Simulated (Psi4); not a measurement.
# Stability calculation of BaF

BaF, multiplicity 2, set up with LDA0/def2-TZVP, UKS (Psi4 1.11).

The geometry comes from this level: GFN2-xTB.

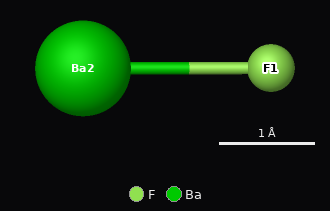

*The input geometry (ball-and-stick view, seen on its broad side; atoms are numbered from 1 in the order of the input). Sticks mark near contacts.*

Bond lengths as drawn: Ba–F 1.98 Å.

The input (baf.py):
```python
import psi4

psi4.set_memory('1600 MB')
psi4.set_num_threads(1)
psi4.set_output_file('psi4.out', False)

mol = psi4.geometry("""
0 2
F
Ba 1 1.98032
units angstrom
no_reorient
no_com
""")

psi4.set_options(dict(basis='def2-TZVP', reference='uks', scf_type='pk', stability_analysis='follow'))

E = psi4.energy("lda0", molecule=mol)
print(f'total energy {E:.8f} hartree = {E * 27.211386:.5f} eV')
```

Machine: 1 thread of Intel Xeon (Granite Rapids), 64 GiB of memory available, shared host.

Launched with:
```bash
python baf.py
```

What the program printed:
```
Psi4 1.11 release
```

Standard output:
```
Traceback (most recent call last):
  [frames left out]
psi4.driver.p4util.exceptions.ValidationError: Stability analysis root following is only available for unrestricted Hartree--Fock, not present UKS
```

What the run reported:

| quantity | value |
| --- | --- |
| outcome | refused by the program |

The program refused the input: “psi4.driver.p4util.exceptions.ValidationError: Stability analysis root following is only available for unrestricted Hartree--Fock, not present UKS”

Time and hardware: the Psi4 run behind this (2 atoms in its input) lasted 1 s of wall time on one thread of Intel Xeon 6975P-C (Granite Rapids). The machine was shared, so the time is rough.
